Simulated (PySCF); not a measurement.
# NMR shielding calculation of C20H10Si20

C20H10Si20 ((5,0) SiC nanotube piece), computed with GIAO KT3/pcSseg-1 NMR shielding, non-relativistic, gas phase (PySCF 2.14.0).

The run did not end well. The geometry comes from this level: GFN2-xTB.

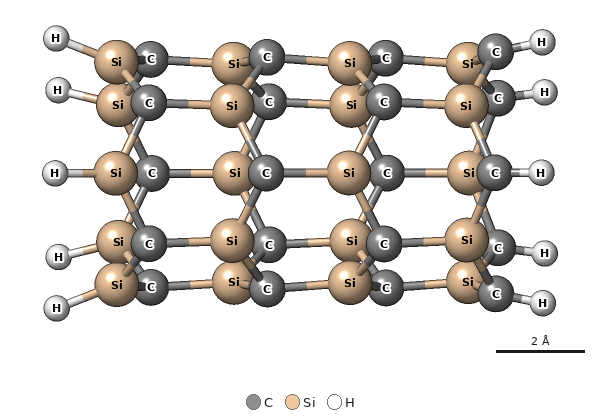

Fig. 1: The structure (ball-and-stick view, seen on its broad side). Bond lengths as drawn: C–H 1.09 Å, C–Si 1.83 to 1.89 Å and H–Si 1.48 Å.

**The input**
```
{"job": {"kind": "nmr", "xc": "KT3", "basis": "pcSseg-1", "pop": false}, "charge": 0, "multiplicity": 1}
C      2.221257     1.614496    -1.784465
Si     2.103281     1.528554    -3.658626
C      0.893965     2.751970    -4.309135
C     -0.848566     2.612363    -1.784632
Si    -0.803297     2.472972    -3.658493
C     -2.339799     1.700309    -4.309511
C     -2.745364     0.000446    -1.784560
Si    -2.599175     0.000146    -3.658486
C     -2.339696    -1.700201    -4.309193
C     -0.848273    -2.611740    -1.784127
Si    -0.803051    -2.473081    -3.658286
C      0.894550    -2.752278    -4.308286
C      2.221738    -1.614096    -1.784117
Si     2.103289    -1.528233    -3.658146
C      2.892205    -0.000007    -4.309349
Si     2.620491     0.000367    -0.990308
C      2.204439     1.602961     3.561675
Si     2.110547     1.534263     1.671650
C      0.855614     2.633554     0.889418
Si     0.809725     2.493084    -0.990577
C     -0.842419     2.592814     3.561862
Si    -0.806259     2.482276     1.671262
C     -2.239104     1.627155     0.889371
Si    -2.119729     1.540779    -0.990635
C     -2.725301     0.000921     3.561555
Si    -2.608938     0.000523     1.671736
C     -2.239063    -1.626359     0.890049
Si    -2.119919    -1.540155    -0.990335
C     -0.842372    -2.591351     3.561853
Si    -0.806124    -2.480798     1.671866
C      0.855473    -2.632423     0.890226
Si     0.810109    -2.492593    -0.989916
C      2.204994    -1.601092     3.561989
Si     2.110559    -1.532900     1.671831
C      2.768151     0.000667     0.890184
Si     2.659745     0.001132     4.313712
Si     0.821706     2.530856     4.313575
Si    -2.152459     1.564559     4.313207
Si    -2.151959    -1.562457     4.313664
Si     0.821785    -2.528595     4.314062
H      0.963340     2.965504    -5.374652
H     -2.521178     1.831804    -5.375070
H     -2.520713    -1.832066    -5.374849
H      0.963699    -2.965277    -5.373900
H      3.115310    -0.000509    -5.375183
H      3.227592     0.001016     5.680569
H      0.996977     3.070598     5.680104
H     -2.610944     1.897468     5.679913
H     -2.610722    -1.895745     5.680816
H      0.997368    -3.068142     5.681312
```

The first line tells a small driver script what to run in PySCF; the rest is the geometry in Å.

Machine: 4 CPU threads, shared host.

Run as:
```bash
OMP_NUM_THREADS=4 python <driver script> task.json out
```

**Log**
```
start: PBE on a coarse grid of 56106 points
cycle   1  E = -6551.4843288487  dE =  6.996e+00  |g| = 2.407e+00  |ddm| = 9.238e+00
cycle   2  E = -6517.1648424362  dE =  3.432e+01  |g| = 8.753e+00  |ddm| = 2.862e+01
cycle   3  E = -6500.5767928670  dE =  1.659e+01  |g| = 1.100e+01  |ddm| = 3.440e+01
cycle   4  E = -6551.9323380073  dE = -5.136e+01  |g| = 1.963e+00  |ddm| = 1.898e+01
cycle   5  E = -6551.7114329095  dE =  2.209e-01  |g| = 1.481e+00  |ddm| = 5.150e+00
cycle   6  E = -6552.9996185878  dE = -1.288e+00  |g| = 7.380e-01  |ddm| = 3.329e+00
cycle   7  E = -6553.1043370497  dE = -1.047e-01  |g| = 5.187e-01  |ddm| = 2.056e+00
cycle   8  E = -6552.9831785520  dE =  1.212e-01  |g| = 7.100e-01  |ddm| = 1.881e+00
cycle   9  E = -6553.1393145634  dE = -1.561e-01  |g| = 3.960e-01  |ddm| = 1.814e+00
cycle  10  E = -6553.1651832066  dE = -2.587e-02  |g| = 3.172e-01  |ddm| = 1.791e+00
cycle  11  E = -6553.1508981444  dE =  1.429e-02  |g| = 3.669e-01  |ddm| = 1.487e+00
...
cycle 121  E = -6616.5714916944  dE = -1.150e-06  |g| = 3.800e-04  |ddm| = 1.152e-03
cycle 122  E = -6616.5714895684  dE =  2.126e-06  |g| = 3.960e-04  |ddm| = 8.953e-04
cycle 123  E = -6616.5714929743  dE = -3.406e-06  |g| = 2.795e-04  |ddm| = 8.810e-04
cycle 124  E = -6616.5714955913  dE = -2.617e-06  |g| = 2.679e-04  |ddm| = 8.702e-04
cycle 125  E = -6616.5714944806  dE =  1.111e-06  |g| = 3.657e-04  |ddm| = 9.258e-04
cycle 126  E = -6616.5714943644  dE =  1.161e-07  |g| = 5.001e-04  |ddm| = 8.180e-04
cycle 127  E = -6616.5714935283  dE =  8.361e-07  |g| = 4.235e-04  |ddm| = 7.247e-04
cycle 128  E = -6616.5714961953  dE = -2.667e-06  |g| = 2.506e-04  |ddm| = 8.335e-04
cycle 129  E = -6616.5714975504  dE = -1.355e-06  |g| = 2.707e-04  |ddm| = 7.311e-04
cycle 130  E = -6616.5714945531  dE =  2.997e-06  |g| = 2.396e-04  |ddm| = 8.167e-04
SCF not converged, last energy = -6616.5714945531
```

**What the run reported**

| quantity | value |
| --- | --- |
| outcome | not converged |
| total energy | −6616.571495 hartree |
| HOMO | −4.53 eV |
| LUMO | 3.29 eV |
| dipole moment | 1.30 D |
| wall time | 5.7 min (CPU time 19 min) |
| peak memory | 2.5 GiB |

**Diagnosis**

The run did not converge. At least one of its steps failed, so the values that rest on that step are not results.

Hardware used: 4 threads of Arm Neoverse V1. The machine was shared with other jobs.
